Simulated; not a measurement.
**GaAs: a single-point run**

The task is a single-point run on GaAs. The structure is shown as the input types it. The cell is built on a prototype (rocksalt) and needn't be the phase found in nature.

Computed with an electronic-structure code (density functional or hybrid calculation with the settings of its input, plane waves, unless a step's input says otherwise).

1 further run of the same task is left out (it didn't finish).

### 1 The system as given

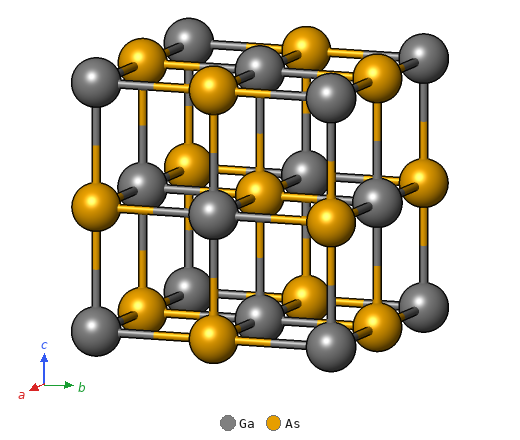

Start, viewed slightly off an axis; gallium grey, arsenic amber. Atoms on the faces are drawn again on the opposite ones. The cell drawn here is the conventional one.

As a file:

```
Ga As
1.0
     0.00000    2.66452    2.66452
     2.66452    0.00000    2.66452
     2.66452    2.66452    0.00000
Ga As
1 1
Direct
  0.00000 0.00000 0.00000
  0.50000 0.50000 0.50000
```

### 2 Running it

Input file input.yaml:

```yaml
crystal:
  lattice:
    - [0.0, 2.6645247171, 2.6645247171]
    - [2.6645247171, 0.0, 2.6645247171]
    - [2.6645247171, 2.6645247171, 0.0]
  atoms:
    - { symbol: Ga, position: [0.0, 0.0, 0.0] }
    - { symbol: As, position: [0.5, 0.5, 0.5] }
kpoints:
  mp_grid: { grid: [6, 6, 6] }
hamiltonian:
  xc: pbesol
scf:
  occupations: { method: methfessel_paxton, width: 1.5 }
  n_extra_bands: 4
output:
  forces: true
  stress: true
  eigenvalues: true
```

Launch:

```bash
dft run input.yaml --threads 4 --pin off --max-ram 3686MiB --backend cpu --events-out ev --progress --plain --runs-dir out
```

Standard output, shortened:

```text
Warning: RAYON_NUM_THREADS=4 ignored (pool sized by the plan → 4); use --threads N
scf.n_extra_bands = 4 over 14 filled bands (N_el = 28.0): the run solves 18 bands
[...]
Pseudopotentials: kind: paw
Pseudopotential: Ga, paw, valence charge 13, recommended cutoff 420 eV (normal), Ga.paw
Pseudopotential: As, paw, valence charge 15, recommended cutoff 420 eV (normal), As.paw
Functional definition: PBEsol
[...]
Crystal: 2 atoms, lattice volume = 37.835 Å³
Basis set: ecut = 420 eV, 725 PW (Γ), exchange–correlation on 54×54×54 points (8 copies of the dense FFT grid, shifted against one another)
Bands: 18, of which v1, the nominal top of the filled ones, is band 14 counted from 1 (13 counted from 0)
Symmetry: 48 space group operations
Space group: Fm-3m (ITA 225), of the structure as read, at distance tolerance 3.4e-5 Å
k-points: 16 of 216
[...]
SCF iter   1: F=—  HF=-8556.346356 eV  |F-HF|=—  |Δ(HF+E_count)|=         —  Δρ=4.20e-3  dr2=6.71e-3  ethr=1.77e-3  ⟨swp⟩=4.7  Hψ=1173  notcnv=0
[...]
SCF iter   8: F=-8556.343595 eV  HF=-8556.343595 eV  |F-HF|=2.36e-9  |Δ(HF+E_count)|=   5.68e-8  S|Δr|=    0.00e0  Δρ=3.57e-6  dr2=5.53e-9  ethr=3.57e-10  ⟨swp⟩=4.1  Hψ=1034  notcnv=0
[...]
SCF converged after 8 iterations
Stability not checked: this state was not tested for a lower state beside it, because cold or Methfessel-Paxton smearing, or corrected tetrahedra, fill the levels in a way that the test cannot read (fill_not_monotonic; see scf.lower_state_search)
Free energy (F): -8556.343595 eV
[...]
E sigma→0 (E₀):  -8556.342397 eV
Entropy (-TS):   -0.004793 eV (-2.397 meV/atom)
Fermi energy:    10.583679 eV
[...]
--- Forces (eV/Å), atoms counted from 1 ---
  atom   1  Ga    -0.00000000     0.00000000     0.00000000
  atom   2  As     0.00000000    -0.00000000     0.00000000
[...]
--- Stress (GPa, compression-positive) ---
       -1.188187       0.000000       0.000000
        0.000000      -1.188187       0.000000
       -0.000000      -0.000000      -1.188187
  P = ⅓ Tr σ = -1.1882 GPa (-11.882 kbar)
--- Band table (eV; the first three rows and the last of 16) ---
  k-point 0: bands = ["-24.8618", "-24.8618", "-24.8542", "-24.8542", "-24.8542", "-4.2435", "-4.2435", "-4.2239", "-4.2239", "-4.2239", "-2.8423", "10.5724", "10.5724", "10.5724", "10.6665", "17.8407", "17.8407", "17.8407"]
[...]
```

Run time: 0.77 s. Hardware: 4 threads of AMD EPYC 7R13 (Zen 3), shared host; peak memory 0.36 GiB.

### 3 Checking the result

The run converged and reported no error. Convergence says nothing about whether the input makes sense.

The suspect setting: scf.occupations.width is 1.5. The width is far wider than usual, so occupations near the Fermi level are blurred and the entropy term grows.

The test: set scf.occupations.width to 0.05.

### 4 Second run, to compare

input.yaml: that of step 2 with these lines changed.

```diff
@@ -13,3 +13,3 @@
 scf:
-  occupations: { method: methfessel_paxton, width: 1.5 }
+  occupations: { method: methfessel_paxton, width: 0.05 }
   n_extra_bands: 4
```

Launch:

```bash
dft run input.yaml --threads 4 --pin off --max-ram 3686MiB --backend cpu --events-out ev --progress --plain --runs-dir out
```

Excerpt of the output:

```text
[...]
Basis set: ecut = 420 eV, 725 PW (Γ), exchange–correlation on 54×54×54 points (8 copies of the dense FFT grid, shifted against one another)
[...]
k-points: 16 of 216
[...]
SCF iter   1: F=—  HF=-8556.320221 eV  |F-HF|=—  |Δ(HF+E_count)|=         —  Δρ=2.34e-3  dr2=1.61e-3  ethr=1.77e-3  ⟨swp⟩=5.4  Hψ=1279  notcnv=0
preconditioner: auto → none  [insulator: Δε(μ)=0.074 eV  Ē_g=15.522 eV  σ=0.050 eV  W_gap=0.88  n_scr=14 (ndim 8)  ℏωp=25.6 eV  f_vac=0.000  D(μ)=1.71/eV (n_scr^D=14)  ε∞_Penn≈3.7]
SCF iter   2: F=—  HF=-8556.318792 eV  |F-HF|=—  |Δ(HF+E_count)|=   1.43e-3  S|Δr|=    0.00e0  Δρ=5.50e-4  dr2=9.08e-5  ethr=5.77e-6  ⟨swp⟩=2.0  Hψ=672  notcnv=0  defer=1
[...]
SCF iter   4: F=—  HF=-8556.318825 eV  |F-HF|=—  |Δ(HF+E_count)|=   1.27e-5  S|Δr|=    0.00e0  Δρ=8.52e-5  dr2=4.07e-6  ethr=1.02e-7  ⟨swp⟩=2.0  Hψ=427  notcnv=0  defer=1
SCF iter   5: F=-8556.318823 eV  HF=-8556.318823 eV  |F-HF|=9.19e-10  |Δ(HF+E_count)|=   2.32e-6  S|Δr|=    0.00e0  Δρ=1.91e-5  dr2=7.72e-8  ethr=3.57e-10  ⟨swp⟩=4.3  Hψ=1564  notcnv=0
[...]
SCF converged after 5 iterations
[...]
Free energy (F): -8556.318823 eV
[...]
E sigma→0 (E₀):  -8556.318851 eV
[...]
Fermi energy:    10.642228 eV
[...]
  P = ⅓ Tr σ = -1.4987 GPa (-14.987 kbar)
[...]
```

Run time: 0.74 s. Hardware: 4 threads of AMD EPYC 7R13 (Zen 3), shared host; peak memory 0.37 GiB.

```
       run     ending         energy change  pressure (GPa)  gap (eV)  force (eV/Å)  cycles    time
 first try  converged  -11.8 meV/atom (σ→0)            -1.2      0.00          0.00       8  0.77 s
second try  converged                     0            -1.5      0.00          0.00       5  0.74 s
```

### 5 Outcome

```
                           quantity                      value
                          first try    converged, 8 SCF cycles
                 fault in the input      smearing far too wide
                         second try    converged, 5 SCF cycles
energy (zero set by the potentials)              -8556.3188 eV
                           pressure                  -1.50 GPa
                    gap on the mesh  none (metal on this mesh)
                      largest force                 0.000 eV/Å
```

Both runs converge, but the first lies -11.8 meV/atom from the second (σ→0 energies, a poor extrapolation at such a width); on mending, the pressure goes from -1.2 to -1.5 GPa. The second, on usual settings, is the one to trust of the two, though its own convergence isn't tested here.
